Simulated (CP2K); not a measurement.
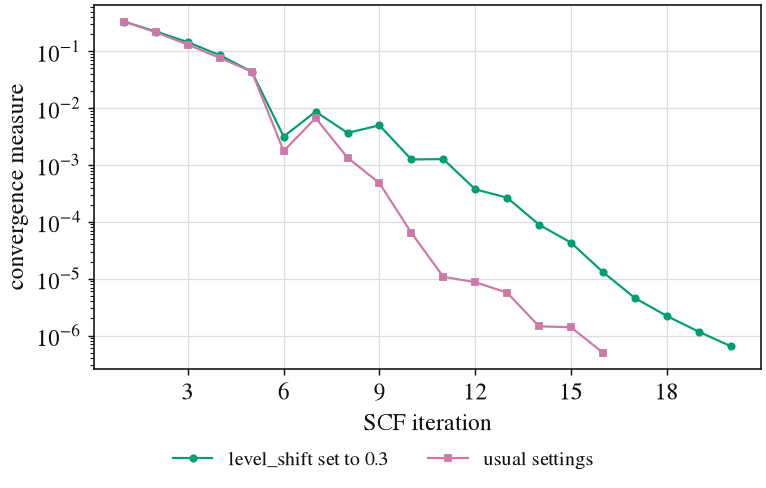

Two SCF runs that differ in one setting.
System: ClGeHO (SMILES [OH][Ge][Cl]).
Method: RKS CAM-B3LYP, x2c-SVPall in CP2K.

> How did each SCF end?

“usual settings” converged in 16 iterations. “level_shift set to 0.3” converged in 20 iterations. A level shift pushes the empty orbitals up, which shortens each step: safer, but slower. Both end at the same energy within 1 meV.

Timing: of two timed runs behind this (inputs of 4 atoms), the shorter needed 77 s of wall time and the longer 81 s, on one thread of Arm Neoverse V1. The hosts were shared with other jobs, which can slow a run.
